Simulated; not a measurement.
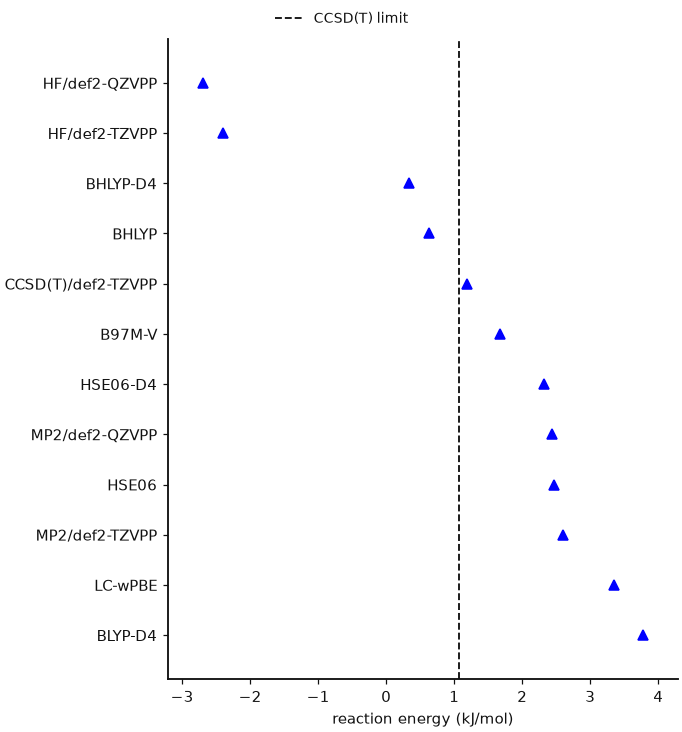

Electronic reaction energy of CH₅ClOSi (CO[SiH2]Cl) + BNH₄O (NBO) → BSiNH₅OCl (NBO[SiH2]Cl) + CH₄O (CO) (SMILES in brackets) at several levels (functionals in def2-TZVPP unless a basis is named), isolated molecules at PBE0-D4 triple-zeta geometries, minima by their frequencies, no zero-point or thermal terms. The line is frozen-core CCSD(T) at the basis limit (MP2 extrapolated from triple and quadruple zeta, plus CCSD(T) less MP2 in a smaller set). No dispersion term is added to BHLYP, HSE06 and LC-wPBE. The distance of CCSD(T)/def2-TZVPP, MP2/def2-QZVPP and MP2/def2-TZVPP to the limit includes basis error.

Question: What do zero-point energy and temperature add?

Answer: Zero-point change −1.0 kJ/mol; at 298.15 K and 1 bar the CCSD(T) limit plus thermal terms gives an enthalpy of reaction of 1.1 and a free energy of −0.5 kJ/mol (harmonic PBE0-D4 modes, ideal gas).

Question: What range do the values span, the line included?

Answer: From −2.7 kJ/mol (HF/def2-QZVPP) to 3.8 kJ/mol (BLYP-D4).

Caveats: one conformer of each flexible molecule.
